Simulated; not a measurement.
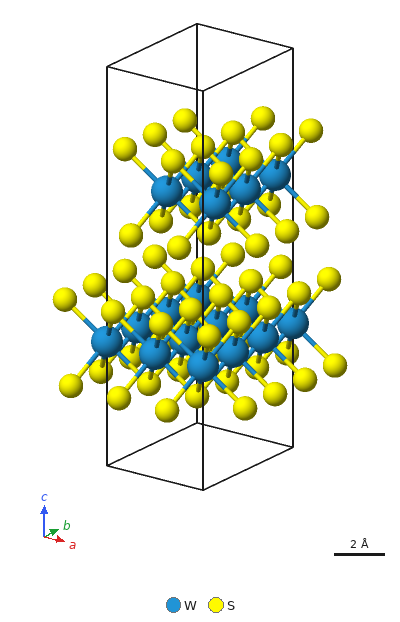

The structure as given in the input (ball-and-stick view of the 2 × 3 repeat of the cell, with the vacuum cut short, seen slightly off an axis; bonded neighbours outside the cell are drawn too). An atom can appear more than once, as a periodic image. Near neighbours in the periodic cell (some may lie outside the picture): W has 6 S at 2.42 to 2.43 Å; S has 3 W at 2.42 to 2.43 Å.

Geometry relaxation, with input and output: WS2 (part 1 of 2)

The run: geometry relaxation of WS2 (slab, 6 atoms in the cell). Method and program: DFT PBE+D3(BJ), scalar-relativistic, plane waves, PAW, PAW set soft_1, no spin polarisation.

The input holds or restrains some coordinates. Forces given for the steps count only the free coordinates.

## Input
```yaml
crystal:
  lattice:
    - [3.1686762138, 0.0, 0.0]
    - [-1.5843381069, 2.7441540975, 0.0]
    - [0.0, 0.0, 23.8714677781]
  atoms:
    - { symbol: W, position: [0.0, 0.0, 0.2552920933] }
    - { symbol: S, position: [0.3333333333, 0.6666666667, 0.3218503447] }
    - { symbol: S, position: [0.6666666667, 0.3333333333, 0.1885095647] }
    - { symbol: W, position: [-0.1666666667, 0.6666666667, 0.5150733621] }
    - { symbol: S, position: [0.1666666667, 1.3333333333, 0.5818558739] }
    - { symbol: S, position: [0.5, 1.0, 0.4485155242] }
basis:
  ecutwfc: 420
kpoints:
  mp_grid: { grid: [12, 12, 1] }
hamiltonian:
  xc: pbe
  pseudopotentials: { kind: paw, paw: { folder: soft_1 } }
  dispersion: d3bj
scf:
  occupations: { method: gaussian, width: 0.1 }
output:
  forces: true
  eigenvalues: true
relax:
  adjacent_minimum: "off"
  f_tol: 0.003
  max_steps: 20
  constraints: [{ site: 2 }, { sites: [0, 1, 3, 4, 5], fix: xy }]
efield:
  axis: 3
  dipole_correction: true
  ramp_width: 0.04
```

Run on 1 thread of Arm Neoverse V1, 24 GiB of memory available, shared host.

Launch command:
```bash
dft run input.yaml --threads 1 --pin off --max-ram 3072MiB --backend cpu --events-out ev --progress --plain --runs-dir out
```

## Log
```
Engine: dft, aarch64-unknown-linux-gnu
Pseudopotentials: kind: paw
Pseudopotential: W, paw, valence charge 14, recommended cutoff 420 eV (normal), [file]
Pseudopotential: S, paw, valence charge 6, recommended cutoff 420 eV (normal), [file]
Functional definition: PBE
  parameter kappa = 0.804
  parameter beta = 0.06672455060314922
  exchange = pbe_x(kappa = kappa, mu = beta*pi^2/3)
  correlation = pbe_c(beta = beta)
Crystal: 6 atoms, lattice volume = 207.570 Å³
Basis set: ecut = 420 eV, 4027 PW (Γ), exchange–correlation on 48×48×320 points (8 copies of the dense FFT grid, shifted against one another)
Bands: 32, of which v1, the nominal top of the filled ones, is band 26 counted from 1 (25 counted from 0)
Symmetry: 2 space group operations
k-points: 43 of 144 (time reversal used)
Non-local potential: W, projectors of the file, l = 0: 3, l = 1: 2, l = 2: 2, l = 3: 1
Non-local potential: S, projectors of the file, l = 0: 2, l = 1: 2, l = 2: 1
PAW form: soft (Blöchl's): semilocal exchange-correlation on the pseudo side does not see the compensation charge
PAW one-centre angular grid: W, 590 points (default); XC on 64 Gauss nodes
PAW one-centre angular grid: S, 110 points (default); XC on 64 Gauss nodes
Initial density: superposition of atomic densities (neutral atoms: chi_scale 0, normalization atom)
Initial wavefunctions: pseudopotential atomic-orbital guess
Functional: x = pbe(κ = 0.804, μ = 0.2195149727645171), c = pbe(β = 0.06672455060314922)
SCF iter   1: F=—  HF=-24386.200825 eV  |F-HF|=—  |Δ(HF+E_count)|=         —  Δρ=3.37e-2  dr2=2.84e0  ethr=3.10e-3  p=-0.000 e·Å  D=-2.99e-7 V/Å  ΔV_dip=0.00 eV  dr2_dipole=7.70e-8  V_vac-E_F(+/−)=5.86/5.86 eV  ⟨swp⟩=9.1  Hψ=8160  notcnv=0
efield: sawtooth ramp at fractional position 0.8652 (placed from the atoms, in the widest stretch of the axis that holds none; the zero of the levels goes with the place), width 0.0400; the density the first Hamiltonian is built on has a dipole p = -0.000 e·Å; the dipole correction subtracts the counter field D = -2.99e-7 V/Å, which shifts the + side's vacuum level by +0.00 eV against the − side's; the planar-averaged density in the ramp window peaks in size at 4.9e-7 e/Å³
preconditioner: auto → LDOS  [metal: Δε(μ)=0.080 eV  Ē_g=8.353 eV  σ=0.100 eV  W_gap=0.40  n_scr=16 (ndim 8)  ℏωp=15.5 eV  f_vac=0.464  D(μ)=2.76/eV (n_scr^D=10)  β→1.0]
SCF iter   2: F=—  HF=-24385.684147 eV  |F-HF|=—  |Δ(HF+E_count)|=   5.17e-1  Δρ=1.69e-2  dr2=1.08e0  ethr=3.10e-3  p=-0.001 e·Å  D=-1.23e-3 V/Å  ΔV_dip=0.03 eV  dr2_dipole=6.08e-5  V_vac-E_F(+/−)=4.26/4.23 eV  ⟨swp⟩=3.8  Hψ=4099  notcnv=0  defer=50
SCF iter   3: F=—  HF=-24385.385430 eV  |F-HF|=—  |Δ(HF+E_count)|=   2.99e-1  Δρ=4.06e-3  dr2=5.43e-2  ethr=2.08e-3  p=0.000 e·Å  D=2.84e-4 V/Å  ΔV_dip=-0.01 eV  dr2_dipole=7.45e-6  V_vac-E_F(+/−)=4.99/5.00 eV  ⟨swp⟩=3.6  Hψ=3125  notcnv=0  defer=50
SCF iter   4: F=—  HF=-24385.369915 eV  |F-HF|=—  |Δ(HF+E_count)|=   1.55e-2  Δρ=9.27e-4  dr2=2.44e-3  ethr=1.04e-4  p=-0.000 e·Å  D=-9.42e-5 V/Å  ΔV_dip=0.00 eV  dr2_dipole=5.84e-7  V_vac-E_F(+/−)=4.89/4.89 eV  ⟨swp⟩=2.6  Hψ=2556  notcnv=0  defer=48
SCF iter   5: F=—  HF=-24385.369571 eV  |F-HF|=—  |Δ(HF+E_count)|=   3.44e-4  Δρ=1.66e-4  dr2=3.91e-5  ethr=4.69e-6  p=0.000 e·Å  D=4.65e-5 V/Å  ΔV_dip=-0.00 eV  dr2_dipole=1.29e-7  V_vac-E_F(+/−)=4.88/4.88 eV  ⟨swp⟩=2.9  Hψ=2825  notcnv=0  defer=48
SCF iter   6: F=—  HF=-24385.369519 eV  |F-HF|=—  |Δ(HF+E_count)|=   5.25e-5  Δρ=3.48e-5  dr2=2.40e-6  ethr=7.53e-8  p=-0.000 e·Å  D=-1.82e-5 V/Å  ΔV_dip=0.00 eV  dr2_dipole=1.18e-9  V_vac-E_F(+/−)=4.88/4.88 eV  ⟨swp⟩=3.1  Hψ=3131  notcnv=0  defer=48
iter 7 did not close the SCF: its close was put off until two iterations running show no level that it waits for move by more than its bar (scf_convergence_deferred on its scf_iter line)
SCF iter   7: F=-24385.369520 eV  HF=-24385.369520 eV  |F-HF|=1.14e-8  |Δ(HF+E_count)|=   5.91e-7  Δρ=8.79e-6  dr2=1.96e-7  ethr=4.33e-10  p=0.000 e·Å  D=4.36e-6 V/Å  ΔV_dip=-0.00 eV  dr2_dipole=1.18e-10  V_vac-E_F(+/−)=4.88/4.88 eV  ⟨swp⟩=13.9  Hψ=8459  notcnv=0
iter 8 did not close the SCF: its close was put off until two iterations running show no level that it waits for move by more than its bar (scf_convergence_deferred on its scf_iter line)
SCF iter   8: F=-24385.369520 eV  HF=-24385.369520 eV  |F-HF|=1.53e-8  |Δ(HF+E_count)|=   6.37e-8  Δρ=2.78e-6  dr2=1.57e-8  ethr=3.76e-10  p=-0.000 e·Å  D=-4.04e-8 V/Å  ΔV_dip=0.00 eV  dr2_dipole=5.21e-13  V_vac-E_F(+/−)=4.88/4.88 eV  ⟨swp⟩=3.1  Hψ=5767  notcnv=0
SCF iter   9: F=-24385.369520 eV  HF=-24385.369520 eV  |F-HF|=2.24e-9  |Δ(HF+E_count)|=   1.88e-8  Δρ=6.03e-7  dr2=5.97e-10  ethr=3.01e-11  p=-0.000 e·Å  D=-5.18e-8 V/Å  ΔV_dip=0.00 eV  dr2_dipole=2.71e-12  V_vac-E_F(+/−)=4.88/4.88 eV  ⟨swp⟩=2.3  Hψ=4582  notcnv=0
SCF 1 converged in 9 iterations: F = -24385.369520 eV  dr2 = 5.97e-10
  greatest PAW one-centre occupation: 0.999 electrons in one spin orbital (limit 2), on the W atom at site 3 (counted from 0), in its partial waves of l = 0
relax step   1: F+E_penalty+E_count = -24385.36951959 eV  Δ(F+E_penalty+E_count) = +0.000e0 eV  max|allowed force component| = 5.981e-2 eV/Å  Δτ_max = 0.0000 Å  (9 SCF iters, dr2 threshold 2.25e-7 eV, accepted)
Initial density: handed on by an earlier stage of this run
Initial wavefunctions: those handed on with the density
iter 1 solved again at ethr=1.27e-4 eV; its pass at ethr=3.10e-3 eV (dr2=6.62e-2 eV) is discarded
SCF iter   1: F=—  HF=-24385.382808 eV  |F-HF|=—  |Δ(HF+E_count)|=         —  Δρ=5.90e-3  dr2=6.13e-2  ethr=1.27e-4  p=-0.000 e·Å  D=-7.95e-7 V/Å  ΔV_dip=0.00 eV  dr2_dipole=1.62e-3  V_vac-E_F(+/−)=4.88/4.88 eV  ⟨swp⟩=2.0  Hψ=6055  notcnv=0  defer=49
efield: sawtooth ramp at fractional position 0.8652 (handed on by an earlier solve), width 0.0400; the density the first Hamiltonian is built on has a dipole p = -0.000 e·Å; the dipole correction subtracts the counter field D = -7.95e-7 V/Å, which shifts the + side's vacuum level by +0.00 eV against the − side's; the planar-averaged density in the ramp window peaks in size at 1.4e-6 e/Å³
preconditioner: auto → LDOS  [metal: Δε(μ)=0.045 eV  Ē_g=8.003 eV  σ=0.100 eV  W_gap=0.25  n_scr=16 (ndim 8)  ℏωp=15.5 eV  f_vac=0.465  D(μ)=2.70/eV (n_scr^D=10)  β→1.0]
SCF iter   2: F=—  HF=-24385.375076 eV  |F-HF|=—  |Δ(HF+E_count)|=   7.73e-3  Δρ=1.93e-3  dr2=1.38e-2  ethr=1.18e-4  p=-0.000 e·Å  D=-1.55e-4 V/Å  ΔV_dip=0.00 eV  dr2_dipole=3.02e-4  V_vac-E_F(+/−)=4.88/4.87 eV  ⟨swp⟩=2.0  Hψ=2556  notcnv=0  defer=49
SCF iter   3: F=—  HF=-24385.371302 eV  |F-HF|=—  |Δ(HF+E_count)|=   3.77e-3  Δρ=7.55e-4  dr2=1.82e-3  ethr=2.65e-5  p=0.001 e·Å  D=4.73e-4 V/Å  ΔV_dip=-0.01 eV  dr2_dipole=4.53e-6  V_vac-E_F(+/−)=4.86/4.87 eV  ⟨swp⟩=2.0  Hψ=2335  notcnv=0  defer=49
SCF iter   4: F=—  HF=-24385.370649 eV  |F-HF|=—  |Δ(HF+E_count)|=   6.52e-4  Δρ=1.22e-4  dr2=2.88e-5  ethr=3.50e-6  p=-0.000 e·Å  D=-1.80e-5 V/Å  ΔV_dip=0.00 eV  dr2_dipole=6.91e-7  V_vac-E_F(+/−)=4.87/4.87 eV  ⟨swp⟩=2.2  Hψ=2369  notcnv=0  defer=49
SCF iter   5: F=—  HF=-24385.370505 eV  |F-HF|=—  |Δ(HF+E_count)|=   1.45e-4  Δρ=2.84e-5  dr2=2.84e-6  ethr=5.54e-8  p=0.000 e·Å  D=3.01e-5 V/Å  ΔV_dip=-0.00 eV  dr2_dipole=1.01e-7  V_vac-E_F(+/−)=4.87/4.87 eV  ⟨swp⟩=2.9  Hψ=2859  notcnv=0  defer=49
SCF iter   6: F=-24385.370505 eV  HF=-24385.370505 eV  |F-HF|=6.09e-8  |Δ(HF+E_count)|=   2.16e-7  Δρ=5.50e-6  dr2=6.69e-8  ethr=4.30e-10  p=-0.000 e·Å  D=-4.91e-5 V/Å  ΔV_dip=0.00 eV  dr2_dipole=3.19e-9  V_vac-E_F(+/−)=4.88/4.87 eV  ⟨swp⟩=12.5  Hψ=8483  notcnv=0
SCF 2 converged in 6 iterations: F = -24385.370505 eV  dr2 = 6.69e-8
  greatest PAW one-centre occupation: 0.999 electrons in one spin orbital (limit 2), on the W atom at site 0 (counted from 0), in its partial waves of l = 0
relax step   2: F+E_penalty+E_count = -24385.37050485 eV  Δ(F+E_penalty+E_count) = -9.853e-4 eV  max|allowed force component| = 8.195e-2 eV/Å  Δτ_max = 0.1143 Å  (6 SCF iters, dr2 threshold 2.24e-7 eV, accepted)
SCF iter   1: F=—  HF=-24385.373157 eV  |F-HF|=—  |Δ(HF+E_count)|=         —  Δρ=2.21e-3  dr2=9.19e-3  ethr=1.65e-4  p=-0.000 e·Å  D=-4.91e-5 V/Å  ΔV_dip=0.00 eV  dr2_dipole=8.89e-4  V_vac-E_F(+/−)=4.87/4.87 eV  ⟨swp⟩=4.2  Hψ=3961  notcnv=0  defer=48
efield: sawtooth ramp at fractional position 0.8652 (handed on by an earlier solve), width 0.0400; the density the first Hamiltonian is built on has a dipole p = -0.000 e·Å; the dipole correction subtracts the counter field D = -4.91e-5 V/Å, which shifts the + side's vacuum level by +0.00 eV against the − side's; the planar-averaged density in the ramp window peaks in size at 1.3e-6 e/Å³
preconditioner: auto → LDOS  [metal: Δε(μ)=0.035 eV  Ē_g=7.994 eV  σ=0.100 eV  W_gap=0.19  n_scr=16 (ndim 8)  ℏωp=15.5 eV  f_vac=0.468  D(μ)=2.62/eV (n_scr^D=10)  β→1.0]
SCF iter   2: F=—  HF=-24385.372010 eV  |F-HF|=—  |Δ(HF+E_count)|=   1.15e-3  Δρ=7.12e-4  dr2=1.98e-3  ethr=1.77e-5  p=0.000 e·Å  D=2.77e-4 V/Å  ΔV_dip=-0.01 eV  dr2_dipole=2.58e-5  V_vac-E_F(+/−)=4.87/4.88 eV  ⟨swp⟩=2.0  Hψ=2750  notcnv=0  defer=48
SCF iter   3: F=—  HF=-24385.371512 eV  |F-HF|=—  |Δ(HF+E_count)|=   4.99e-4  Δρ=2.91e-4  dr2=2.85e-4  ethr=3.81e-6  p=-0.000 e·Å  D=-1.56e-4 V/Å  ΔV_dip=0.00 eV  dr2_dipole=4.02e-8  V_vac-E_F(+/−)=4.88/4.88 eV  ⟨swp⟩=2.3  Hψ=2400  notcnv=0  defer=48
SCF iter   4: F=—  HF=-24385.371268 eV  |F-HF|=—  |Δ(HF+E_count)|=   2.44e-4  Δρ=3.63e-5  dr2=2.79e-6  ethr=5.47e-7  p=-0.000 e·Å  D=-2.29e-6 V/Å  ΔV_dip=0.00 eV  dr2_dipole=2.58e-7  V_vac-E_F(+/−)=4.88/4.88 eV  ⟨swp⟩=3.3  Hψ=2725  notcnv=0  defer=48
SCF iter   5: F=-24385.371268 eV  HF=-24385.371268 eV  |F-HF|=4.69e-8  |Δ(HF+E_count)|=   2.25e-7  Δρ=7.13e-6  dr2=1.54e-7  ethr=8.07e-10  p=-0.000 e·Å  D=-2.50e-5 V/Å  ΔV_dip=0.00 eV  dr2_dipole=1.96e-8  V_vac-E_F(+/−)=4.88/4.88 eV  ⟨swp⟩=13.4  Hψ=8129  notcnv=0
SCF 3 converged in 5 iterations: F = -24385.371268 eV  dr2 = 1.54e-7
relax step   3: F+E_penalty+E_count = -24385.37126755 eV  Δ(F+E_penalty+E_count) = -7.627e-4 eV  max|allowed force component| = 8.079e-3 eV/Å  Δτ_max = 0.0434 Å  (5 SCF iters, dr2 threshold 4.20e-7 eV, accepted)
SCF iter   1: F=—  HF=-24385.371436 eV  |F-HF|=—  |Δ(HF+E_count)|=         —  Δρ=1.70e-4  dr2=4.98e-5  ethr=1.06e-6  p=-0.000 e·Å  D=-2.51e-5 V/Å  ΔV_dip=0.00 eV  dr2_dipole=2.71e-6  V_vac-E_F(+/−)=4.88/4.88 eV  ⟨swp⟩=3.4  Hψ=3576  notcnv=0
efield: sawtooth ramp at fractional position 0.8652 (handed on by an earlier solve), width 0.0400; the density the first Hamiltonian is built on has a dipole p = -0.000 e·Å; the dipole correction subtracts the counter field D = -2.51e-5 V/Å, which shifts the + side's vacuum level by +0.00 eV against the − side's; the planar-averaged density in the ramp window peaks in size at 1.4e-6 e/Å³
preconditioner: auto → LDOS  [metal: Δε(μ)=0.037 eV  Ē_g=7.991 eV  σ=0.100 eV  W_gap=0.20  n_scr=16 (ndim 8)  ℏωp=15.5 eV  f_vac=0.467  D(μ)=2.62/eV (n_scr^D=10)  β→1.0]
SCF iter   2: F=—  HF=-24385.371372 eV  |F-HF|=—  |Δ(HF+E_count)|=   6.40e-5  Δρ=5.33e-5  dr2=1.03e-5  ethr=9.57e-8  p=-0.000 e·Å  D=-1.36e-5 V/Å  ΔV_dip=0.00 eV  dr2_dipole=2.23e-7  V_vac-E_F(+/−)=4.88/4.88 eV  ⟨swp⟩=2.0  Hψ=2705  notcnv=0
SCF iter   3: F=—  HF=-24385.371370 eV  |F-HF|=—  |Δ(HF+E_count)|=   1.53e-6  Δρ=2.16e-5  dr2=1.55e-6  ethr=1.98e-8  p=0.000 e·Å  D=6.35e-6 V/Å  ΔV_dip=-0.00 eV  dr2_dipole=4.68e-9  V_vac-E_F(+/−)=4.88/4.88 eV  ⟨swp⟩=2.5  Hψ=2390  notcnv=0
SCF iter   4: F=—  HF=-24385.371277 eV  |F-HF|=—  |Δ(HF+E_count)|=   9.34e-5  Δρ=3.56e-6  dr2=2.86e-8  ethr=2.97e-9  p=-0.000 e·Å  D=-7.85e-6 V/Å  ΔV_dip=0.00 eV  dr2_dipole=5.20e-10  V_vac-E_F(+/−)=4.88/4.88 eV  ⟨swp⟩=3.1  Hψ=2725  notcnv=0
SCF iter   5: F=-24385.371277 eV  HF=-24385.371277 eV  |F-HF|=2.84e-9  |Δ(HF+E_count)|=   5.39e-9  Δρ=6.22e-7  dr2=1.02e-9  ethr=1.73e-11  p=-0.000 e·Å  D=-6.08e-6 V/Å  ΔV_dip=0.00 eV  dr2_dipole=6.79e-11  V_vac-E_F(+/−)=4.88/4.88 eV  ⟨swp⟩=10.3  Hψ=7115  notcnv=0
SCF 4 converged in 5 iterations: F = -24385.371277 eV  dr2 = 1.02e-9
```
